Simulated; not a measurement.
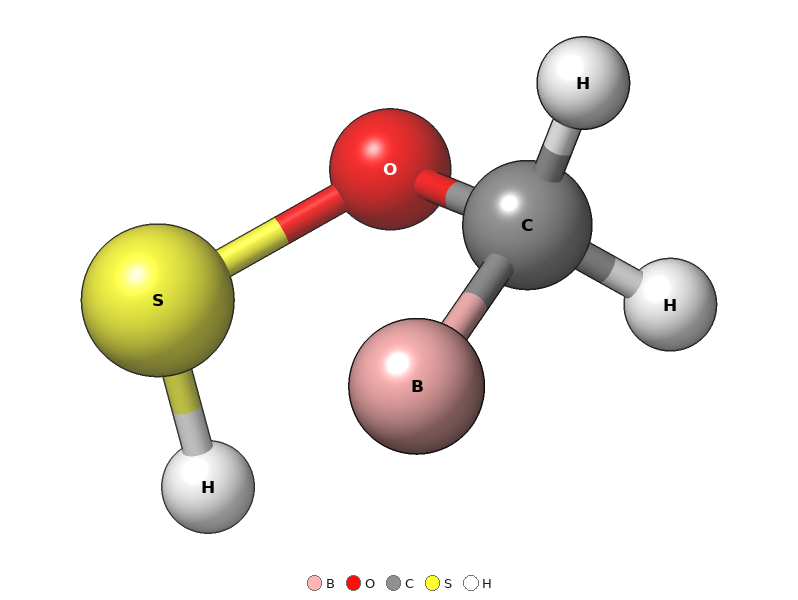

The computed structure is the end point of a PBE-D4/def2-SVP optimisation. No frequency run is at hand to confirm it as a minimum. Method: RKS PBE-D4/def2-SVP.

> Estimate the dipole moment.

1.95 D.

> Give the dispersion correction at this level.

−14.7 kJ/mol.

The run behind this (7 atoms in its input) took 47 s of wall time on 2 threads of Arm Neoverse V2. The host was shared, so the time is rough. The program was a development build.
